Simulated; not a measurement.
Nudged elastic band of CH5BCl2Ge

The run: nudged elastic band of CH5BCl2Ge. Method and program: RKS B3LYP-D4/def2-SVP.

It belongs to a series of runs on one base structure; here: band between the two ends. Figures and captions count atoms from 1; the log counts them from 0 in places.

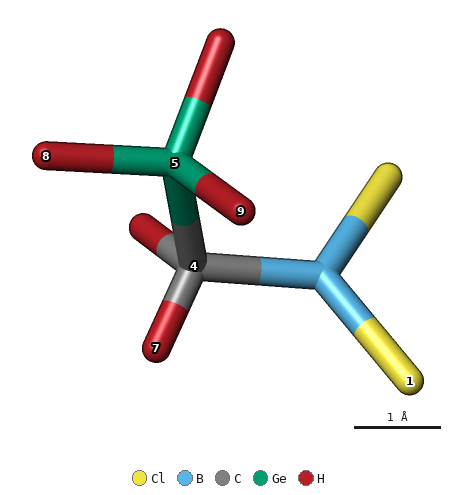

Figure 1. The input geometry (stick view, seen at a tilt; atoms are numbered from 1 in the order of the input). Sticks mark near contacts. Bond lengths as drawn: B–C 1.54 Å, B–Cl 1.77 Å, C–Ge 2.00 Å, C–H 1.10 Å and Ge–H 1.54 Å.

### Input
```yaml
crystal:
  periodic: [false, false, false]
  atoms:
    - { symbol: Cl, position_ang: [-1.062479, -2.557512, 0.363658] }
    - { symbol: B, position_ang: [0.183629, -1.496829, -0.30287] }
    - { symbol: Cl, position_ang: [1.85503, -2.069553, -0.268319] }
    - { symbol: C, position_ang: [-0.1648, -0.086508, -0.825768] }
    - { symbol: Ge, position_ang: [-0.039999, 1.222722, 0.675336] }
    - { symbol: H, position_ang: [0.541326, 0.269832, -1.590696] }
    - { symbol: H, position_ang: [-1.196751, -0.014319, -1.200693] }
    - { symbol: H, position_ang: [-0.409052, 2.618634, 0.132898] }
    - { symbol: H, position_ang: [-1.022339, 0.822044, 1.792736] }
    - { symbol: H, position_ang: [1.398635, 1.24029, 1.226719] }
basis:
  gaussian: { orbitals: def2-SVP }
hamiltonian:
  xc: b3lyp
  dispersion: d4
neb:
  order_check: false
  images: 7
  f_tol: 0.05
  max_iterations: 60
  final_atoms:
    - { symbol: Cl, position_ang: [1.85260844, -2.07389951, -0.27370874] }
    - { symbol: B, position_ang: [0.18256639, -1.49733017, -0.30259335] }
    - { symbol: Cl, position_ang: [-1.06340436, -2.55446777, 0.36825434] }
    - { symbol: C, position_ang: [-0.16467268, -0.08665946, -0.82528112] }
    - { symbol: Ge, position_ang: [-0.03946929, 1.22316306, 0.67492317] }
    - { symbol: H, position_ang: [0.54121197, 0.26893785, -1.59075674] }
    - { symbol: H, position_ang: [-1.19673302, -0.01460498, -1.20002531] }
    - { symbol: H, position_ang: [-0.40982061, 2.61887854, 0.13351571] }
    - { symbol: H, position_ang: [-1.01879039, 0.82238701, 1.79454903] }
    - { symbol: H, position_ang: [1.39970356, 1.24239644, 1.22412399] }
  initial_path:
    images:
      - { positions_ang: [[-1.062479, -2.557512, 0.363658], [0.183629, -1.496829, -0.30287], [1.85503, -2.069553, -0.268319], [-0.1648, -0.086508, -0.825768], [-0.039999, 1.222722, 0.675336], [0.541326, 0.269832, -1.590696], [-1.196751, -0.014319, -1.200693], [-0.409052, 2.618634, 0.132898], [-1.022339, 0.822044, 1.792736], [1.398635, 1.24029, 1.226719]] }
      - { positions_ang: [[-0.69229836, -2.65115483, -0.07567135], [0.15186071, -1.50276303, -0.29460899], [1.47011685, -1.99788833, 0.17530349], [-0.20712677, -0.07972995, -0.805524], [0.0055012, 1.22856188, 0.64975537], [0.41826049, 0.24986287, -1.6206144], [-1.2686377, -0.02104856, -1.10646987], [-0.38181916, 2.63221099, 0.13125366], [-0.88544735, 0.84727473, 1.84545265], [1.47279009, 1.24347523, 1.10412445]] }
      - { positions_ang: [[-0.32211772, -2.74479766, -0.5150007], [0.12009243, -1.50869707, -0.28634798], [1.08520369, -1.92622366, 0.61892598], [-0.24945353, -0.07295189, -0.78528], [0.0510014, 1.23440177, 0.62417474], [0.29519498, 0.22989373, -1.6505328], [-1.34052441, -0.02777812, -1.01224674], [-0.35458633, 2.64578798, 0.12960931], [-0.74855569, 0.87250547, 1.89816929], [1.54694518, 1.24666045, 0.9815299]] }
      - { positions_ang: [[0.04806292, -2.83844049, -0.95433005], [0.08832414, -1.5146311, -0.27808698], [0.70029054, -1.85455899, 1.06254847], [-0.2917803, -0.06617384, -0.76503599], [0.0965016, 1.24024165, 0.59859411], [0.17212947, 0.2099246, -1.6804512], [-1.41241111, -0.03450767, -0.91802361], [-0.32735349, 2.65936498, 0.12796497], [-0.61166404, 0.8977362, 1.95088594], [1.62110027, 1.24984568, 0.85893535]] }
      - { positions_ang: [[0.41824356, -2.93208333, -1.3936594], [0.05655586, -1.52056514, -0.26982597], [0.31537738, -1.78289433, 1.50617096], [-0.33410707, -0.05939578, -0.74479199], [0.14200181, 1.24608153, 0.57301348], [0.04906396, 0.18995546, -1.71036961], [-1.48429781, -0.04123723, -0.82380048], [-0.30012065, 2.67294197, 0.12632063], [-0.47477238, 0.92296694, 2.00360259], [1.69525536, 1.25303091, 0.73634079]] }
      - { positions_ang: [[0.77683478, -2.71753737, -1.11367174], [0.08805849, -1.5147564, -0.27801781], [-0.02931805, -1.97578769, 1.22169181], [-0.29174847, -0.0662117, -0.76491427], [0.09663403, 1.24035191, 0.59849091], [0.17210096, 0.20970106, -1.68046639], [-1.41240662, -0.03457917, -0.91785669], [-0.32754564, 2.65942611, 0.1281194], [-0.61077689, 0.89782196, 1.9513392], [1.62136741, 1.25037229, 0.85828659]] }
      - { positions_ang: [[1.135426, -2.50299142, -0.83368407], [0.11956112, -1.50894766, -0.28620966], [-0.37401349, -2.16868105, 0.93721265], [-0.24938988, -0.07302762, -0.78503655], [0.05126626, 1.23462229, 0.62396833], [0.29513796, 0.22944665, -1.65056317], [-1.34051542, -0.02792111, -1.0119129], [-0.35497063, 2.64591025, 0.12991817], [-0.74678139, 0.87267697, 1.89907581], [1.54747946, 1.24771367, 0.98023239]] }
      - { positions_ang: [[1.49401722, -2.28844547, -0.5536964], [0.15106376, -1.50313892, -0.29440151], [-0.71870892, -2.36157441, 0.6527335], [-0.20703128, -0.07984354, -0.80515883], [0.00589848, 1.22889268, 0.64944575], [0.41817496, 0.24919225, -1.62065995], [-1.26862422, -0.02126304, -1.10596911], [-0.38239562, 2.6323944, 0.13171694], [-0.88278589, 0.84753199, 1.84681242], [1.47359151, 1.24505506, 1.10217819]] }
      - { positions_ang: [[1.85260844, -2.07389951, -0.27370874], [0.18256639, -1.49733017, -0.30259335], [-1.06340436, -2.55446777, 0.36825434], [-0.16467268, -0.08665946, -0.82528112], [-0.03946929, 1.22316306, 0.67492317], [0.54121197, 0.26893785, -1.59075674], [-1.19673302, -0.01460498, -1.20002531], [-0.40982061, 2.61887854, 0.13351571], [-1.01879039, 0.82238701, 1.79454903], [1.39970356, 1.24239644, 1.22412399]] }
```

Hardware: 2 threads of Intel Xeon (Granite Rapids), 16 GiB of memory available, shared host.

Launched with:
```bash
dft run input.yaml --threads 2 --pin off --max-ram 3072MiB --backend cpu --events-out ev --progress --plain --runs-dir out
```

### The program's output
```
Engine: dft, x86_64-unknown-linux-gnu
Functional definition: B3LYP
  parameter a0 = 0.2
  parameter ax = 0.72
  parameter ac = 0.81
  exchange = (1 - a0 - ax)*slater_x + ax*b88_x + a0*exact_x
  correlation = (1 - ac)*vwn_rpa_c + ac*lyp_c
1290 factors; integrals over basis functions are off by at most 3.3e-4 eV
mean field evaluation 1: about -83341.5115 eV, gradient 4.8e1 eV
mean field evaluation 2: about -83337.1641 eV, gradient 6.0e1 eV
mean field evaluation 4: about -83346.7339 eV, gradient 3.2e0 eV
mean field evaluation 8: about -83346.7891 eV, gradient 7.9e-2 eV
mean field evaluation 16: about -83346.7891 eV, gradient 5.1e-5 eV
mean field -83346.78909148 eV, -3062.9380046291 hartree, gradient 5.1e-5 eV, S^2 0.000000; 0 other end points of the search recorded, 0 dependent functions left out
the calculation of the forces begins
reference -83346.78936757 eV, -3062.9380147753 hartree; 41, 41 occupied and 80, 80 virtual orbitals, 1290 factors
1290 factors; integrals over basis functions are off by at most 3.3e-4 eV
mean field evaluation 32: about -83346.7891 eV, gradient 5.1e-5 eV
mean field -83346.78911721 eV, -3062.9380055746 hartree, gradient 5.1e-5 eV, S^2 0.000000; 0 other end points of the search recorded, 0 dependent functions left out
[... from here on the field's lines of each further geometry are left out, up to the last ...]
NEB iter   1: max|band force component| = 3.180e1 eV/Å  barrier→ = 12.4692 eV  barrier← = 12.4692 eV  Δτ_max = 0.2000 Å  (242 SCF iters)
NEB iter   2: max|band force component| = 1.091e1 eV/Å  barrier→ = 3.3745 eV  barrier← = 3.3745 eV  Δτ_max = 0.1989 Å  (211 SCF iters)
NEB iter   3: max|band force component| = 4.957e0 eV/Å  barrier→ = 1.2662 eV  barrier← = 1.2662 eV  Δτ_max = 0.1977 Å  (218 SCF iters)
NEB iter   4: max|band force component| = 2.081e0 eV/Å  barrier→ = 0.3684 eV  barrier← = 0.3684 eV  Δτ_max = 0.1860 Å  (219 SCF iters)
NEB iter   5: max|band force component| = 6.803e-1 eV/Å  barrier→ = 0.1815 eV  barrier← = 0.1815 eV  Δτ_max = 0.0672 Å  (202 SCF iters)
NEB iter   6: max|band force component| = 3.665e-1 eV/Å  barrier→ = 0.1493 eV  barrier← = 0.1493 eV  CI = image 4  Δτ_max = 0.0602 Å  (207 SCF iters)
NEB iter   7: max|band force component| = 3.140e-1 eV/Å  barrier→ = 0.1455 eV  barrier← = 0.1455 eV  CI = image 4  Δτ_max = 0.0346 Å  (209 SCF iters)
NEB iter   8: max|band force component| = 1.847e-1 eV/Å  barrier→ = 0.1429 eV  barrier← = 0.1429 eV  CI = image 4  Δτ_max = 0.0647 Å  (204 SCF iters)
NEB iter   9: max|band force component| = 9.192e-2 eV/Å  barrier→ = 0.1428 eV  barrier← = 0.1428 eV  CI = image 4  Δτ_max = 0.0467 Å  (194 SCF iters)
NEB iter  10: max|band force component| = 7.474e-2 eV/Å  barrier→ = 0.1428 eV  barrier← = 0.1428 eV  CI = image 4  Δτ_max = 0.0927 Å  (191 SCF iters)
NEB iter  11: max|band force component| = 7.714e-1 eV/Å  barrier→ = 0.1428 eV  barrier← = 0.1428 eV  CI = image 4  Δτ_max = 0.0470 Å  (194 SCF iters)
NEB iter  12: max|band force component| = 2.848e-1 eV/Å  barrier→ = 0.1428 eV  barrier← = 0.1428 eV  CI = image 4  Δτ_max = 0.0689 Å  (195 SCF iters)
the calculation of the forces begins
reference -83346.78171522 eV, -3062.9377335565 hartree; 41, 41 occupied and 80, 80 virtual orbitals, 1290 factors
1290 factors; integrals over basis functions are off by at most 3.8e-4 eV
mean field evaluation 832: about -83346.5992 eV, gradient 3.1e0 eV
mean field -83346.65349887 eV, -3062.9330216927 hartree, gradient 5.2e-5 eV, S^2 0.000000; 1 other end points of the search recorded, 0 dependent functions left out
the calculation of the forces begins
reference -83346.65377362 eV, -3062.9330317894 hartree; 41, 41 occupied and 80, 80 virtual orbitals, 1290 factors
NEB iter  13: max|band force component| = 4.494e-2 eV/Å  barrier→ = 0.1427 eV  barrier← = 0.1427 eV  CI = image 4  Δτ_max = 0.0000 Å  (371 SCF iters)
```

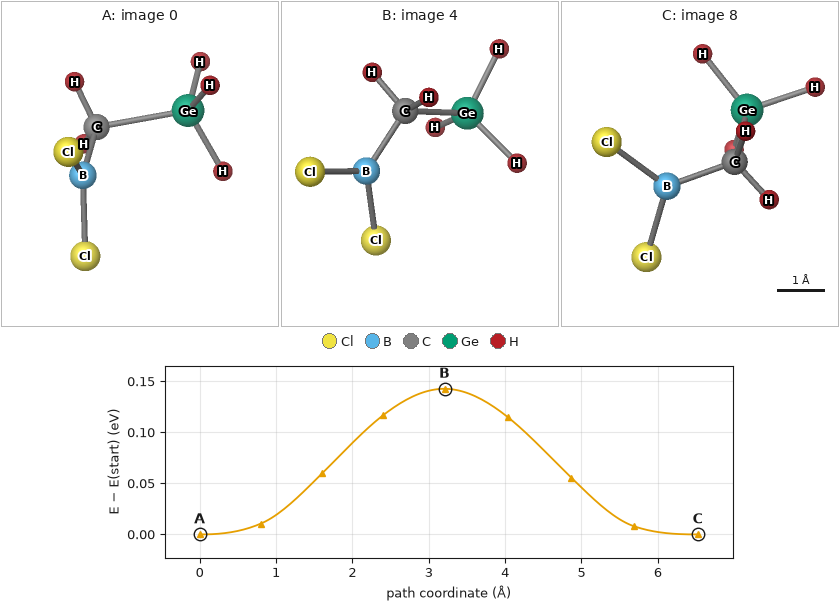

Figure 2. Images of the last band (counted from 0; ball-and-stick, seen at a tilt) above the energy along the path; the line is a cubic interpolation that uses the forces. The highest image is number 4, 0.143 eV above the start and 0.143 eV above the end (the climbing image); start and end have the same energy. The path is 6.52 Å long. The band converged in 13 iterations.

```
Total energy: -83347.10497081 eV, -3062.9496129805 hartree
Atom 0 at    -0.179622    -2.908336    -1.384301 Å, force     0.000790     0.000232    -0.000709 eV/Å
Atom 1 at     0.113231    -1.575158    -0.262983 Å, force    -0.003074    -0.001135     0.000562 eV/Å
Atom 2 at     0.833759    -1.984909     1.295958 Å, force     0.000789     0.000029     0.000907 eV/Å
Atom 3 at    -0.260262    -0.113060    -0.661826 Å, force     0.002506     0.000026    -0.002811 eV/Å
Atom 4 at     0.096443     1.331566     0.637679 Å, force    -0.000362     0.000117    -0.000147 eV/Å
Atom 5 at     0.257499     0.125766    -1.609073 Å, force    -0.000093    -0.000117     0.000476 eV/Å
Atom 6 at    -1.333436    -0.094857    -0.927051 Å, force    -0.000581     0.000265     0.000816 eV/Å
Atom 7 at    -0.348285     2.675576     0.019798 Å, force     0.000144     0.000457    -0.000417 eV/Å
Atom 8 at    -0.697950     1.090486     1.935766 Å, force    -0.000477    -0.000481     0.001743 eV/Å
Atom 9 at     1.601824     1.401727     0.959034 Å, force     0.000357     0.000607    -0.000420 eV/Å
Dipole moment:    -0.079324     0.147159    -0.137814 e Å
this run last wrote the band of iteration 13 to [file]
```

### The last band as extended XYZ (Å, eV, eV/Å)
```
10
Properties=species:S:1:pos:R:3:forces:R:3 image=0 energy=-83347.24745
Cl   -1.0625   -2.5575    0.3637    0.0021   0.0030  -0.0020
B     0.1836   -1.4968   -0.3029    0.0023   0.0002   0.0015
Cl    1.8550   -2.0696   -0.2683   -0.0045   0.0009  -0.0014
C    -0.1648   -0.0865   -0.8258   -0.0008  -0.0020   0.0026
Ge   -0.0400    1.2227    0.6753   -0.0022   0.0039   0.0015
H     0.5413    0.2698   -1.5907   -0.0001  -0.0009  -0.0003
H    -1.1968   -0.0143   -1.2007    0.0026  -0.0013   0.0005
H    -0.4091    2.6186    0.1329    0.0031  -0.0049   0.0029
H    -1.0223    0.8220    1.7927    0.0042   0.0009  -0.0032
H     1.3986    1.2403    1.2267   -0.0066   0.0002  -0.0023
10
Properties=species:S:1:pos:R:3:forces:R:3 image=1 energy=-83347.23684
Cl   -1.1861   -2.6698   -0.0241    0.0067   0.0233   0.0212
B     0.1218   -1.5112   -0.2831   -0.0324   0.0146  -0.0100
Cl    1.7574   -2.0110    0.1638    0.0222  -0.0025  -0.0143
C    -0.1543   -0.0879   -0.8202    0.0174  -0.0258   0.0062
Ge   -0.0038    1.2383    0.6633   -0.0031  -0.0068   0.0081
H     0.6055    0.2303   -1.5516    0.0020  -0.0015  -0.0011
H    -1.1575    0.0142   -1.2577    0.0034   0.0076  -0.0072
H    -0.6318    2.5680    0.1983    0.0016  -0.0022  -0.0019
H    -0.7506    0.7265    1.9108   -0.0098  -0.0050  -0.0032
H     1.4827    1.4515    1.0035   -0.0082  -0.0016   0.0023
10
Properties=species:S:1:pos:R:3:forces:R:3 image=2 energy=-83347.18765
Cl   -1.0005   -2.8807   -0.5973   -0.0293   0.0150   0.0451
B     0.1077   -1.5453   -0.2758   -0.0097   0.0062  -0.0189
Cl    1.5913   -1.9231    0.6098    0.0290   0.0037  -0.0241
C    -0.1986   -0.0993   -0.7488    0.0154  -0.0187  -0.0058
Ge    0.0194    1.2815    0.6646   -0.0055  -0.0025   0.0017
H     0.5395    0.1866   -1.5203    0.0168   0.0031   0.0093
H    -1.2005   -0.0150   -1.1938    0.0097   0.0066  -0.0157
H    -0.5869    2.6049    0.1519   -0.0059  -0.0024   0.0031
H    -0.7059    0.8561    1.9565   -0.0104  -0.0114  -0.0040
H     1.5176    1.4832    0.9562   -0.0101   0.0002   0.0093
10
Properties=species:S:1:pos:R:3:forces:R:3 image=3 energy=-83347.13045
Cl   -0.6274   -2.9452   -1.0904   -0.0284   0.0016   0.0251
B     0.1118   -1.5680   -0.2687   -0.0166   0.0022  -0.0126
Cl    1.2730   -1.9281    1.0128    0.0328   0.0022  -0.0093
C    -0.2327   -0.1078   -0.6886    0.0143  -0.0085  -0.0082
Ge    0.0433    1.3150    0.6593   -0.0022  -0.0011   0.0031
H     0.4321    0.1438   -1.5385    0.0156   0.0016   0.0105
H    -1.2563   -0.0556   -1.0923    0.0058   0.0060  -0.0167
H    -0.4948    2.6454    0.0892   -0.0078  -0.0007   0.0025
H    -0.7119    0.9805    1.9605   -0.0073  -0.0066   0.0000
H     1.5461    1.4688    0.9597   -0.0062   0.0032   0.0056
10
Properties=species:S:1:pos:R:3:forces:R:3 image=4 energy=-83347.10470
Cl   -0.1796   -2.9083   -1.3843    0.0008   0.0002  -0.0007
B     0.1132   -1.5752   -0.2630   -0.0031  -0.0011   0.0006
Cl    0.8338   -1.9849    1.2960    0.0008   0.0000   0.0009
C    -0.2603   -0.1131   -0.6618    0.0025   0.0000  -0.0028
Ge    0.0964    1.3316    0.6377   -0.0004   0.0001  -0.0001
H     0.2575    0.1258   -1.6091   -0.0001  -0.0001   0.0005
H    -1.3334   -0.0949   -0.9271   -0.0006   0.0003   0.0008
H    -0.3483    2.6756    0.0198    0.0001   0.0005  -0.0004
H    -0.6979    1.0905    1.9358   -0.0005  -0.0005   0.0017
H     1.6018    1.4017    0.9590    0.0004   0.0006  -0.0004
10
Properties=species:S:1:pos:R:3:forces:R:3 image=5 energy=-83347.13250
Cl    0.5156   -2.7743   -1.5148    0.0421   0.0040  -0.0101
B     0.1529   -1.5610   -0.2851   -0.0067   0.0082  -0.0186
Cl    0.2289   -2.0821    1.4011   -0.0302  -0.0045   0.0171
C    -0.2464   -0.1097   -0.6861   -0.0196  -0.0025   0.0225
Ge    0.0831    1.3192    0.6439   -0.0002   0.0035   0.0056
H     0.2037    0.1621   -1.6534   -0.0128   0.0000  -0.0218
H    -1.3409   -0.1151   -0.8591    0.0014  -0.0058   0.0184
H    -0.2391    2.6829   -0.0057    0.0121  -0.0042  -0.0037
H    -0.8315    1.1188    1.8669    0.0076   0.0037  -0.0009
H     1.5568    1.3080    1.0953    0.0063  -0.0024  -0.0085
10
Properties=species:S:1:pos:R:3:forces:R:3 image=6 energy=-83347.19166
Cl    1.2354   -2.5213   -1.3203    0.0328   0.0149   0.0289
B     0.1830   -1.5351   -0.3028    0.0428   0.0037   0.0043
Cl   -0.3480   -2.2318    1.2332   -0.0359  -0.0242  -0.0006
C    -0.2573   -0.1108   -0.7267   -0.0464  -0.0226  -0.0390
Ge    0.0525    1.2856    0.6529   -0.0392   0.0091   0.0144
H     0.2104    0.2019   -1.6704   -0.0001   0.0052  -0.0306
H    -1.3528   -0.1122   -0.8764    0.0041   0.0341   0.0374
H    -0.1527    2.6683   -0.0011    0.0241   0.0006  -0.0073
H    -0.9687    1.1107    1.7908    0.0097  -0.0054   0.0200
H     1.4815    1.1934    1.2238    0.0080  -0.0155  -0.0275
10
Properties=species:S:1:pos:R:3:forces:R:3 image=7 energy=-83347.23957
Cl    1.7603   -2.1667   -0.8029    0.0213   0.0148   0.0062
B     0.2062   -1.4939   -0.3059   -0.0237  -0.0010   0.0088
Cl   -0.7609   -2.4297    0.8422   -0.0108  -0.0027  -0.0098
C    -0.2702   -0.1078   -0.7934    0.0155  -0.0016   0.0037
Ge    0.0058    1.2352    0.6584   -0.0054   0.0004  -0.0025
H     0.2785    0.2479   -1.6773   -0.0044  -0.0035   0.0030
H    -1.3531   -0.0863   -0.9913   -0.0075   0.0019   0.0007
H    -0.0965    2.6468    0.0458    0.0020  -0.0006  -0.0027
H    -1.0834    1.0526    1.7310    0.0074  -0.0046   0.0038
H     1.3966    1.0506    1.2966    0.0054  -0.0031  -0.0110
10
Properties=species:S:1:pos:R:3:forces:R:3 image=8 energy=-83347.24744
Cl    1.8526   -2.0739   -0.2737   -0.0009   0.0006  -0.0006
B     0.1826   -1.4973   -0.3026    0.0095   0.0063  -0.0022
Cl   -1.0634   -2.5545    0.3683   -0.0071  -0.0053   0.0031
C    -0.1647   -0.0867   -0.8253   -0.0045  -0.0011  -0.0010
Ge   -0.0395    1.2232    0.6749    0.0016   0.0040   0.0031
H     0.5412    0.2689   -1.5908   -0.0002  -0.0007  -0.0004
H    -1.1967   -0.0146   -1.2000    0.0026   0.0004   0.0006
H    -0.4098    2.6189    0.1335    0.0007  -0.0026  -0.0003
H    -1.0188    0.8224    1.7945   -0.0004  -0.0010  -0.0015
H     1.3997    1.2424    1.2241   -0.0011  -0.0006  -0.0009
```

### Results in brief

| quantity | value |
| --- | --- |
| outcome | converged |
| highest image above the start | 0.143 eV |
| highest image above the end | 0.143 eV |
| wall time | 3.7 min (CPU time 7.2 min) |
| peak memory | 0.35 GiB |

### Remarks

Whether the highest image is a saddle point, and of what order, was not checked.
